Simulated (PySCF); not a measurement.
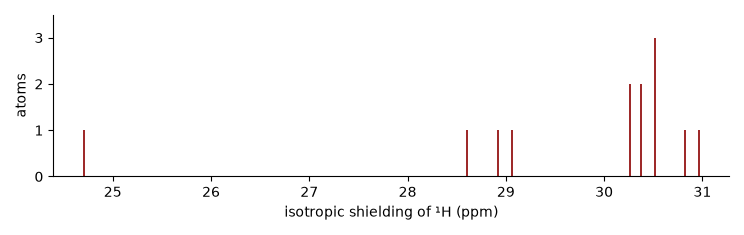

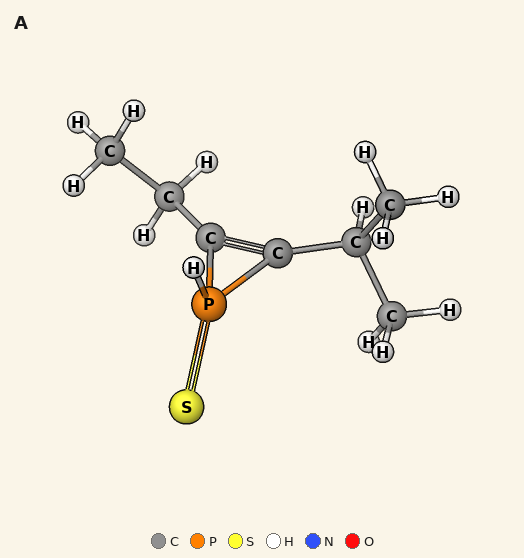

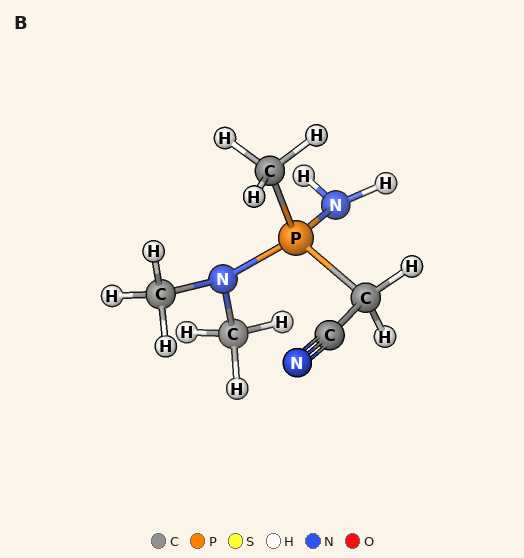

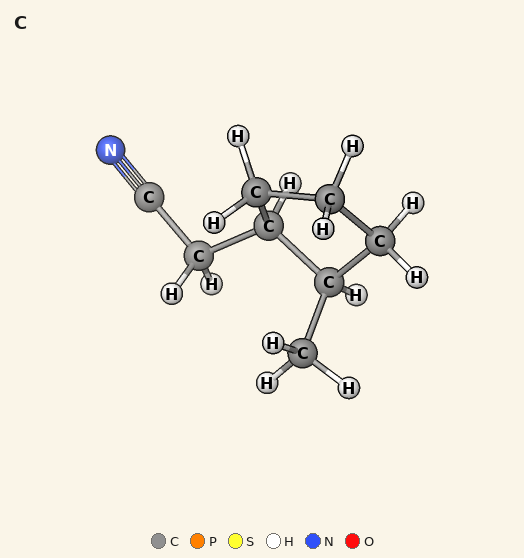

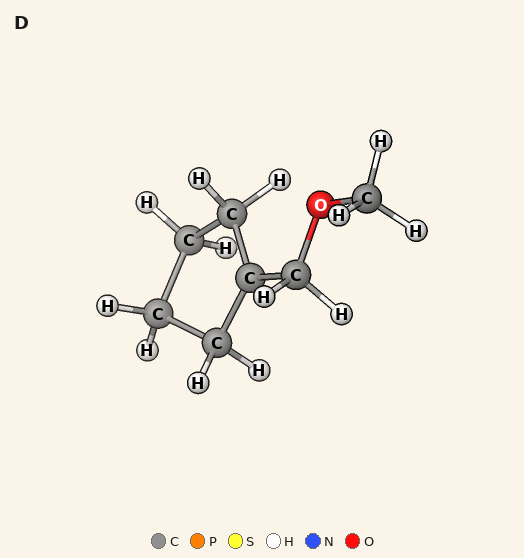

The sticks are computed shieldings of one of the molecules, for one fixed geometry (GFN2-xTB) with near-equal lines merged to their mean. Low shielding means a high chemical shift. Method: GIAO PBE0/pcSseg-1 NMR shielding, non-relativistic, gas phase (PySCF 2.14.0).

Match the spectrum to a structure.

Answer. A, `CCC1=C(C(C)C)[P@@H]1=S`. Its 13 H atoms give lines at 24.71, 28.61, 28.92, 29.06, 30.27 (2 atoms), 30.37 (2 atoms), 30.52 (3 atoms), 30.82, 30.96 ppm.

The geometry is semi-empirical. Around P such bond lengths and angles can be off by a tenth of an ångström or more and by several degrees, and values that hang on the shape move with them.

Run times: 4 timed runs behind this (PBE0/pcSseg-1 NMR shielding; inputs of 21 to 22 atoms) took 37 to 79 s of wall time each, on one thread of various Arm Neoverse processors. The hosts were shared with other jobs, which can slow a run.
